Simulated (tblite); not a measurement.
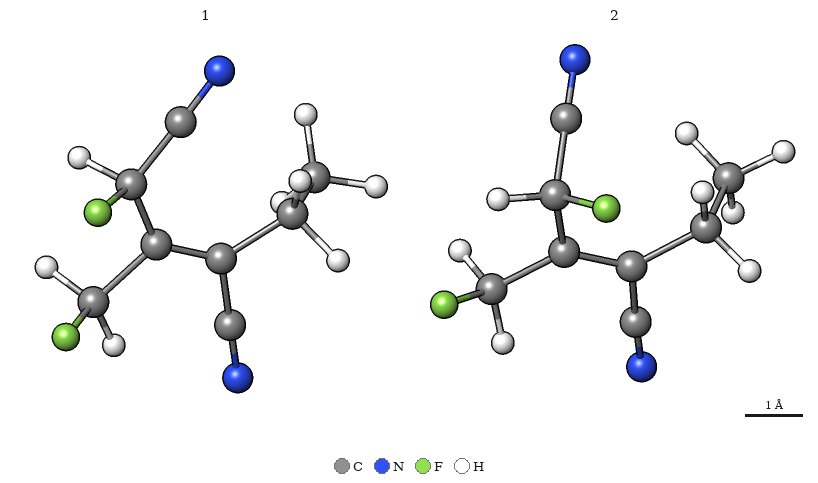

Two geometries of C8H8F2N2, drawn at one scale. One is the start of a relaxation, the other its converged end. A ball-and-stick model, seen at a tilt.

All numbers below come from GFN2-xTB geometry optimisation, gas phase in tblite 0.8.0. 

### Which one is relaxed?

Structure 2 is the relaxed one. The energy falls by 26.3 kcal/mol in 110 geometry steps. An F atom moves most after the best rigid fit: 1.75 Å. By element the largest moves are F 1.75 Å, N 1.58 Å, H 1.44 Å, C 0.70 Å. Near-neighbour distances that change, for instance: C–C 1.444 → 1.516 Å, C–H 1.151 → 1.093 Å, C–C 1.286 → 1.342 Å, C–C 1.464 → 1.418 Å. Bond angles that change, for instance: C–C–C 119.9° → 108.8°, C–C–C 132.2° → 122.7°, C–C–H 100.7° → 109.3°. Groups turn about C–C by about 70°, C–C by about 35°, C–C by about 25°.

The GFN2-xTB geometry optimisation behind this (20 atoms in its input) needed 1.6 s of wall time on one thread of Arm Neoverse N1, with a peak memory of 0.18 GiB. The host was shared with other jobs, which can slow a run.
